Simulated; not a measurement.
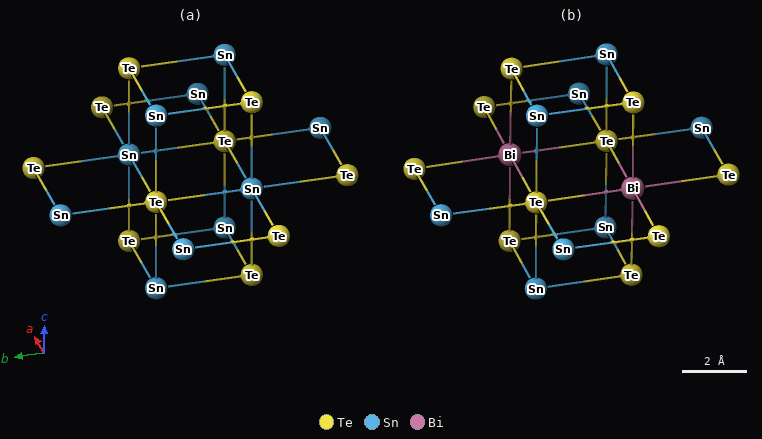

Left: perfect SnTe. Right: the same region with a pair of point defects, after relaxing the atoms in a supercell of 64 sites. The picture is a ball-and-stick view of the atoms within 5.5 Å of one point, seen from a free direction.

Computed with DFT, PBEsol, PAW, plane waves. (plane-wave cutoff 420 eV; k-point mesh 1 × 1 × 1; mesh shifted by (0.25, 0.25, 0.25); no spin polarisation) Fermi-Dirac smearing of 0.01 eV. The axes drawn are those of the host's conventional cell.

Question: What kind of defect was made?

Answer: Two tin atoms are replaced by bismuth, the two sites 4.4 Å apart.

The charge state of the cell is 0.

Question: What does the relaxation do around it?

Answer: One site: in the host the Sn atom has 6 Te at 3.14 Å; the Bi atom ends with 6 Te at 3.14 to 3.18 Å. The other site: in the host the Sn atom has 6 Te at 3.14 Å; the Bi atom ends with 6 Te at 3.13 to 3.17 Å. Of the host's atoms, a tellurium atom moves furthest from its site, by 0.05 Å.

Run time: the PBEsol relaxation behind this (64 atoms in its input) took 9.6 s (wall time) on one NVIDIA H100 GPU, with 4 threads of AMD EPYC 7R13. The machine was shared, and the program was a development build.
